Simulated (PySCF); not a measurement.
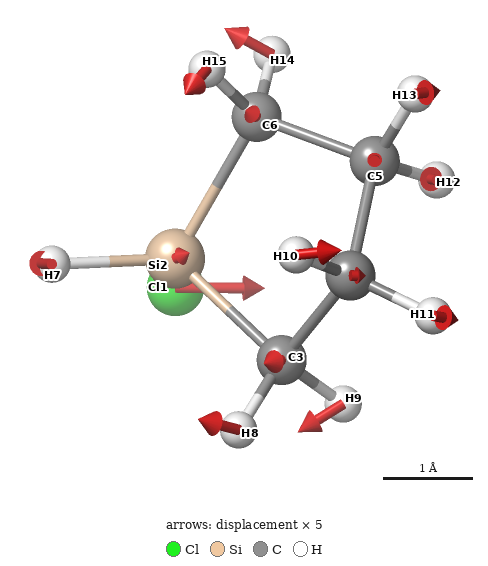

This is a relaxation of C4H9ClSi. The starting structure is drawn; red arrows show the displacements, magnified 5 times. The two geometries are superimposed by the best rigid fit.

Style: ball-and-stick. Shown from a free direction.

The start comes from GFN2-xTB.

Theory: PySCF 2.14.0, density-fitted response routines, PBE0-D3(BJ)/def2-SVP geometry optimisation, gas phase. 

What happened in the run?

The Cl atom moves most after the best rigid fit: 0.20 Å. Largest moves by element: Cl 0.20 Å, H 0.13 Å, C 0.07 Å, Si 0.04 Å. Near-neighbour distances that change, for instance: Cl–Si 2.023 → 2.082 Å, H–Si 1.462 → 1.491 Å, C–Si 1.907 → 1.884 Å, C–H 1.091 → 1.102 Å. Bond angles that change, for instance: Si–C–H 111.0° → 108.1°, C–C–H 110.9° → 113.6°, C–Si–C 93.8° → 96.3°. After 12 geometry steps the energy has fallen by 0.098 eV. Largest force component: 1.5 eV/Å at the start, 0.019 eV/Å at the end. The forces were under the threshold at step 3 (counted from 0), but the run went on from there. The run took of the order of 100 core-seconds on a shared host.
